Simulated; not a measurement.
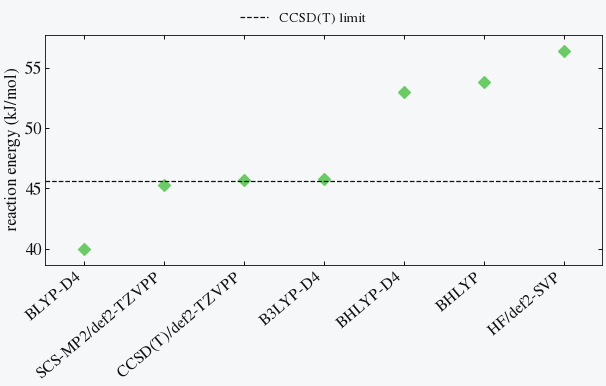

Electronic reaction energy of ScH₂O₂Cl ([OH][Sc]([OH])[Cl]) + CH₄O (CO) → CH₅O₃Sc (C[O][Sc]([OH])[OH]) + HCl (Cl) (SMILES in brackets) at several levels (functionals in def2-TZVPP unless a basis is named), isolated molecules at PBE0-D4 triple-zeta geometries, minima by their frequencies, no zero-point or thermal terms. The line is frozen-core CCSD(T) at the basis limit (MP2 extrapolated from triple and quadruple zeta, plus CCSD(T) less MP2 in a smaller set). No dispersion term is added to BHLYP. The distance of SCS-MP2/def2-TZVPP, CCSD(T)/def2-TZVPP and HF/def2-SVP to the limit includes basis error.

Q: What do zero-point energy and temperature add?

A: Zero-point change −12.6 kJ/mol; at 298.15 K and 1 bar the CCSD(T) limit plus thermal terms gives an enthalpy of reaction of 36.6 and a free energy of 32.1 kJ/mol (harmonic PBE0-D4 modes, ideal gas).

Q: Give the values.

A:
```csv
level,kJ/mol,less CCSD(T) limit
BLYP-D4,40.0,−5.6
SCS-MP2/def2-TZVPP,45.3,−0.3
CCSD(T)/def2-TZVPP,45.7,0.1
B3LYP-D4,45.8,0.2
BHLYP-D4,53.0,7.4
BHLYP,53.8,8.2
HF/def2-SVP,56.4,10.7
CCSD(T) limit,45.6,0.0
```

Note: no scalar relativity up to krypton; outer-core shells are correlated without core-valence functions, which makes the correlated values less sure; one conformer of each flexible molecule.
